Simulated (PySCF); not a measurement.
**Excited-state calculation, with input and output: CH$_{12}$B$_{9}$Si (charge −1)**

- system: CH$_{12}$B$_{9}$Si, charge −1
- method: TDDFT wB97X-D/def2-SVPD, vertical, gas phase, core orbitals frozen in the response (PySCF 2.14.0)

The geometry comes from this level: PBE0-D3(BJ)/def2-SVP. It belongs to a series of runs on one base structure; here: vertex 2 B to Si.

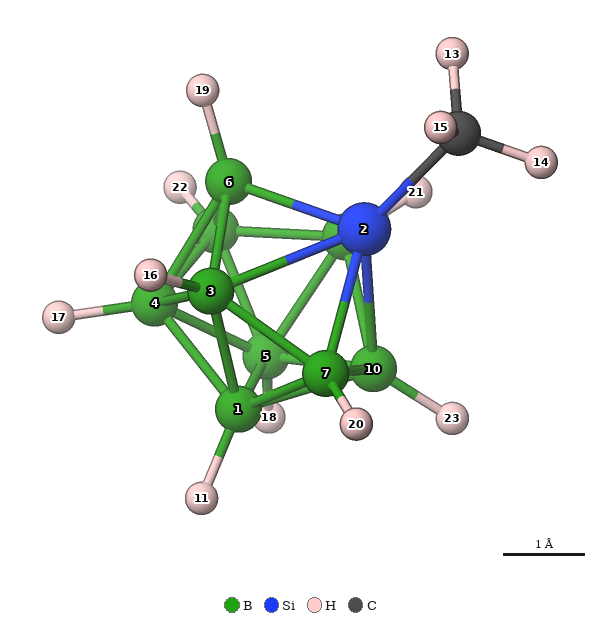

Fig. 1: The structure (ball-and-stick view, seen at a tilt; atoms are numbered from 1 in the order of the input). Bond lengths as drawn: B–B 1.69 to 1.90 Å, B–H 1.21 Å, B–Si 1.94 to 2.09 Å, C–H 1.10 Å and C–Si 1.87 Å.

Input file:
```
{"job": {"kind": "uv", "xc": "wB97X-D", "basis": "def2-SVPD", "ip": false, "nstates": 10}, "charge": -1, "multiplicity": 1}
B      0.285510     0.218838    -1.834954
Si    -0.197199     0.832771     0.885558
B      1.399581     0.531202    -0.430742
B      1.168942    -1.149413    -1.046011
B     -0.641668    -1.254892    -1.343340
B      0.905212    -0.886068     0.729730
B      0.046764     1.593422    -0.877340
B     -0.988717    -0.996061     0.419910
B      0.142862    -2.150820    -0.119312
B     -1.245325     0.376003    -0.866617
H      0.466554     0.427810    -3.012388
C     -0.527370     1.691638     2.514673
H     -0.448837     0.981410     3.349524
H     -1.541263     2.118882     2.504419
H      0.192938     2.508693     2.665858
H      2.525090     0.967230    -0.359024
H      2.116413    -1.638192    -1.618568
H     -1.296941    -1.838307    -2.177107
H      1.565626    -1.116995     1.720189
H      0.032630     2.755741    -1.198451
H     -1.900438    -1.321462     1.150137
H      0.175299    -3.338285     0.085434
H     -2.378384     0.676494    -1.163310
```

The first line tells a small driver script what to run in PySCF; the rest is the geometry in Å.

Machine: 1 CPU thread, shared host.

Launch command:
```bash
OMP_NUM_THREADS=1 python <driver script> task.json out
```

Log:
```
coarse grid: 19928 points
cycle   1  E = -558.1351466701  dE =  3.689e+00  |g| = 5.537e-01  |ddm| = 1.541e+01
cycle   2  E = -558.1758177036  dE = -4.067e-02  |g| = 5.070e-01  |ddm| = 6.329e+00
cycle   3  E = -558.2533493717  dE = -7.753e-02  |g| = 8.912e-02  |ddm| = 3.049e+00
cycle   4  E = -558.2556068714  dE = -2.257e-03  |g| = 3.654e-02  |ddm| = 7.842e-01
cycle   5  E = -558.2560146609  dE = -4.078e-04  |g| = 7.049e-03  |ddm| = 2.241e-01
cycle   6  E = -558.2560299468  dE = -1.529e-05  |g| = 2.639e-03  |ddm| = 5.988e-02
cycle   7  E = -558.2560321073  dE = -2.160e-06  |g| = 7.234e-04  |ddm| = 1.852e-02
final grid: 188472 points
cycle   8  E = -558.3246999376  dE = -4.892e-04  |g| = 6.722e-03  |ddm| = 1.575e+00
cycle   9  E = -558.3247136137  dE = -1.368e-05  |g| = 2.888e-03  |ddm| = 2.081e-01
cycle  10  E = -558.3247156764  dE = -2.063e-06  |g| = 1.703e-03  |ddm| = 3.375e-02
cycle  11  E = -558.3247166166  dE = -9.402e-07  |g| = 3.564e-04  |ddm| = 1.587e-02
cycle  12  E = -558.3247166687  dE = -5.206e-08  |g| = 1.225e-04  |ddm| = 3.626e-03
cycle  13  E = -558.3247166774  dE = -8.688e-09  |g| = 3.843e-05  |ddm| = 1.094e-03
cycle  14  E = -558.3247166785  dE = -1.105e-09  |g| = 1.753e-05  |ddm| = 4.682e-04
cycle  15  E = -558.3247166786  dE = -1.432e-10  |g| = 4.700e-06  |ddm| = 1.432e-04
```

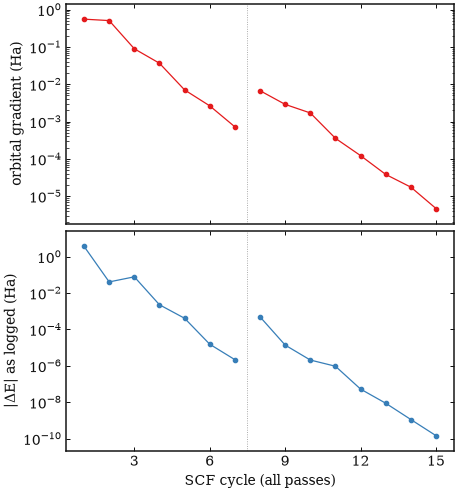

Fig. 2: Convergence of the self-consistent field: orbital gradient and size of the energy change against the SCF cycle. The dotted line marks the change from a coarse to the final integration grid. The first 7 cycles use a coarse grid, the final grid takes over at cycle 8, and the field converges after 15 cycles in all.

```
converged SCF energy = -558.3247166786

Static polarisability (au): isotropic 155.840, principal 141.807 154.058 171.656

Singlet excitations
state   eV       nm        f      main configurations
  1   5.2807    234.8   0.00017   H-1->L+1 0.28, H-1->L 0.23, H-1->L+5 0.17
  2   5.4415    227.8   0.01402   H->L 0.29, H->L+1 0.24, H-1->L+4 0.10
  3   5.4840    226.1   0.00029   H->L+4 0.45, H->L+6 0.20, H->L+9 0.09
  4   5.9629    207.9   0.03372   H->L 0.33, H-1->L+4 0.29, H-1->L+6 0.10
  5   6.2526    198.3   0.00937   H->L+1 0.55, H->L 0.23
  6   6.2802    197.4   0.00040   H-1->L 0.51, H-1->L+5 0.16
  7   6.3248    196.0   0.01295   H-2->L 0.32, H-2->L+1 0.26, H-2->L+5 0.11
  8   6.3404    195.5   0.00722   H-3->L+1 0.25, H-3->L 0.21, H-3->L+5 0.12
  9   6.3998    193.7   0.00037   H-1->L+1 0.51, H-1->L+5 0.12, H-1->L 0.11
 10   6.4832    191.2   0.06573   H->L+5 0.29, H-1->L+4 0.15, H->L+3 0.11

Triplet excitations (Tamm-Dancoff, eV): 4.9074 5.1004 5.2318 5.2881
```

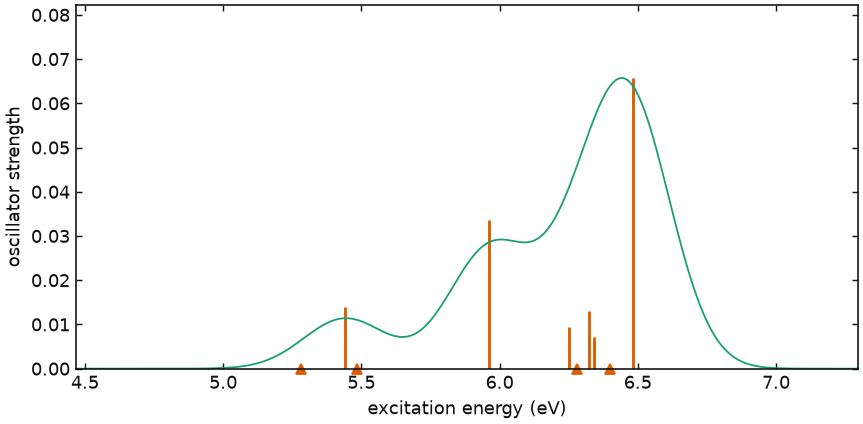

Fig. 3: Computed excitations as sticks (degenerate states added up, dark ones marked on the axis), with a Gaussian envelope of 0.35 eV full width at half maximum, scaled to the tallest. Of the 10 states the lowest lies at 5.28 eV (f = 0.000); the strongest line is at 6.48 eV, or 191 nm (f = 0.066).

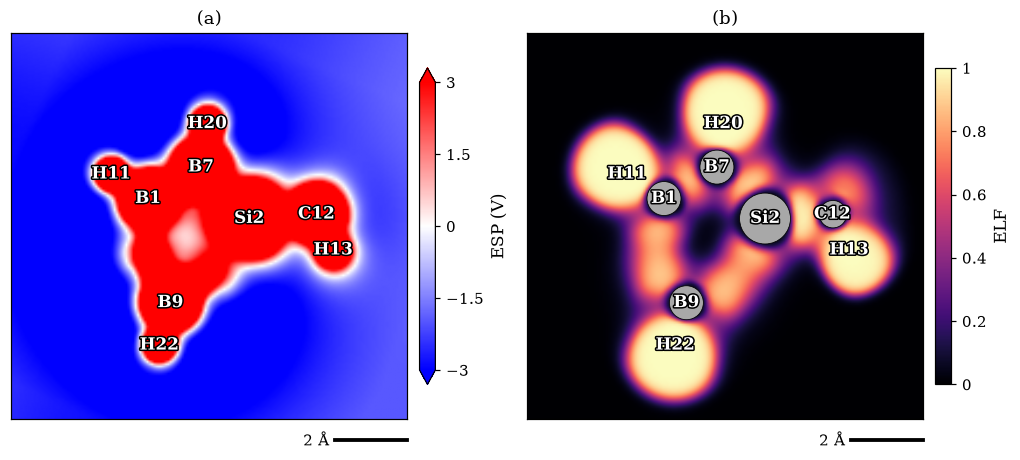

Fig. 4: (a) molecular electrostatic potential; (b) electron localisation function on the plane of atoms Si2, B7 and H20. Grey discs, where drawn, cover atomic cores. The section cuts through B, Si, H and C sites. B–B (1.69 Å): the ELF peaks at about 0.85 between the atoms, which marks a shared electron pair. Si–B (1.94 Å): the ELF peaks at about 0.80 between the atoms, which marks a shared electron pair. C–H (1.10 Å): the ELF climbs to about 1 towards the hydrogen, as it does in any bond to H (a covalent bond by its length).

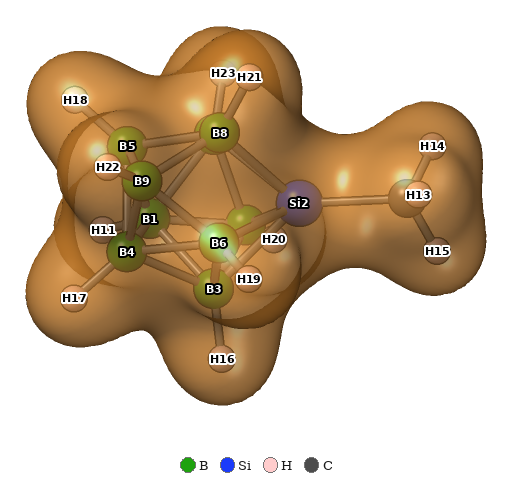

Fig. 5: Isosurface of the total electron density at 0.1 e/Å³ (orange), seen from the side. At this value the surface is in one piece. On the grid the lowest density along these lines, outside the cores, is 0.87 e/Å³ (B–B, 1.69 Å), 0.79 e/Å³ (C–Si, 1.87 Å), 0.69 e/Å³ (Si–B, 1.94 Å) and 1.8 e/Å³ (C–H, 1.10 Å).

Results in brief:

- outcome: converged
- total energy: −558.324717 hartree
- HOMO: −4.63 eV
- LUMO: 4.62 eV
- mean polarisability: 155.84 a.u.
- lowest singlet excitation: 5.28 eV
- wall time: 2.9 min
- peak memory: 1.7 GiB

Hardware used: one thread of Intel Xeon Platinum 8488C. The machine was shared with other jobs.
